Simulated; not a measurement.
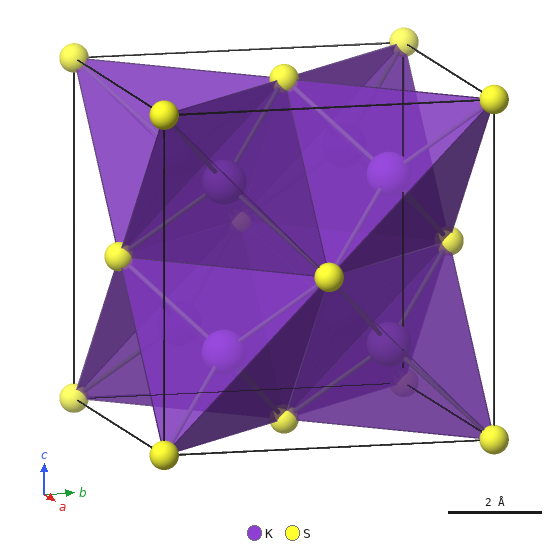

This polyhedral model is shown slightly off an axis. Lines trace the edges of the drawn cell (a repeat of the simulation cell).

K2S, a = 7.406 Å, b = 7.406 Å, c = 7.480 Å, α = 90.00°, β = 90.00°, γ = 90.00°. Strictly the space group is I4/mmm (No. 139, within 0.01 Å). It is a distorted form of a face-centred cubic structure, space group Fm-3m (No. 225) within 0.25 Å: antifluorite. The initial geometry was a structure type filled with these elements by a generator (whether the compound takes this form wasn't checked). The cell was then strained or its atoms displaced on purpose. It went into a calculation with the program.

This one geometry was computed with an electronic-structure code (DFT, plane waves, PAW) at three levels of theory: HSE06, PBE and r2SCAN. It was relaxed with r2SCAN and then strained.

**How does the band gap change with the level of theory?**

PBE: a gap of 2.35 eV, indirect; r2SCAN: a gap of 2.72 eV, indirect; HSE06: a gap of 3.27 eV, indirect.

**Collect the results in a table.**

| level | cutoff (eV) | k-mesh of the run's cell | gap (eV) | pressure (GPa) |
| --- | --- | --- | --- | --- |
| HSE06 | 420 | 4×4×4 | 3.27 | -0.1 |
| PBE | 420 | 6×6×6 | 2.35 | 0.2 |
| r2SCAN | 500 | 6×6×6 | 2.72 | -0.2 |

Gaps are taken on the k-mesh or band path of each run.

Wall-clock times with 3 atoms in the input: PBE single point, 0.72 s; r2SCAN single point, 1.7 s; HSE06 single point, 22 s. They ran on 4 threads of Intel Xeon 6975P-C (Granite Rapids). Launch command: `dft run input.yaml --threads 4 --pin off --max-ram 4608MiB --backend cpu --events-out ev --progress --plain --runs-dir out`. This isn't a like-for-like benchmark. The hosts were shared, so the times are rough. The program was a development build.
